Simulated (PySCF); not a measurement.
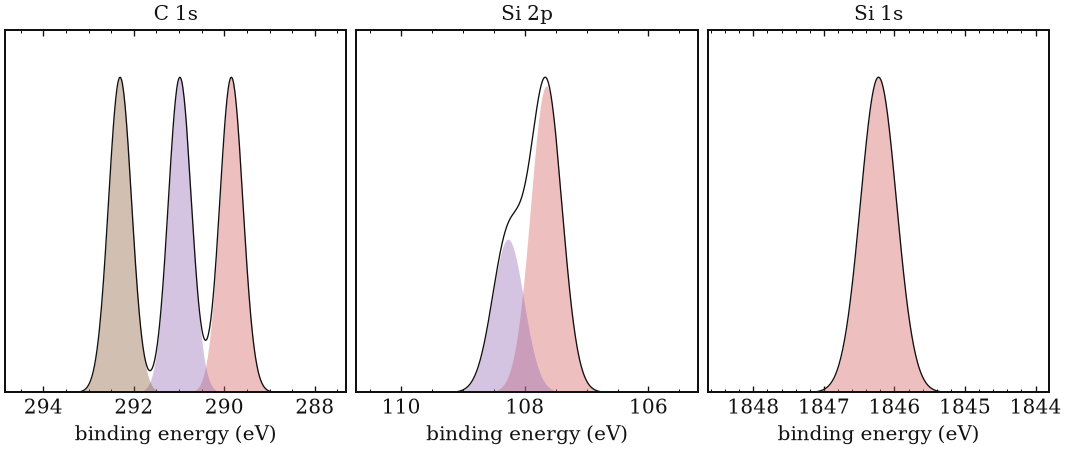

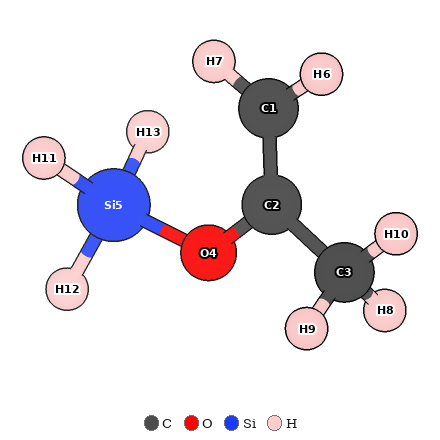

Simulated XPS of C₃H₈OSi, SMILES C=C(C)O[SiH3]. Vertical core-electron binding energies by ΔSCF (B3LYP, pcX-2 on the ionised atom, pcseg-1 elsewhere, spin-free X2C; PySCF 2.14.0, at a PBE0-D3(BJ)/def2-SVP geometry (no frequency check)), gas phase, against the vacuum level. One atom of each kind was ionised; within a panel, areas follow the number of like atoms and 2j + 1 (2p levels are split by first-order spin-orbit coupling, an approximation), each panel is scaled alone, Gaussians of 0.6 eV full width. Only the regions named are shown.

Which atoms give which peak?

Answer.
```tsv
level	atoms	binding energy (eV)
C 1s	C2	292.3
C 1s	C3	291.0
C 1s	C1	289.8
Si 2p1/2	Si5	108.3
Si 2p3/2	Si5	107.7
Si 1s	Si5	1846.2
```

How large is the chemical shift across the C 1s region?

Answer. 2.5 eV, from C1 at 289.8 eV to C2 at 292.3 eV.

Note: one conformer of a flexible molecule.

The PySCF run behind this (13 atoms in its input) needed 39 s (wall time) on one thread of Arm Neoverse V1, with a peak memory of 0.65 GiB. The host was shared with other jobs, which can slow a run.
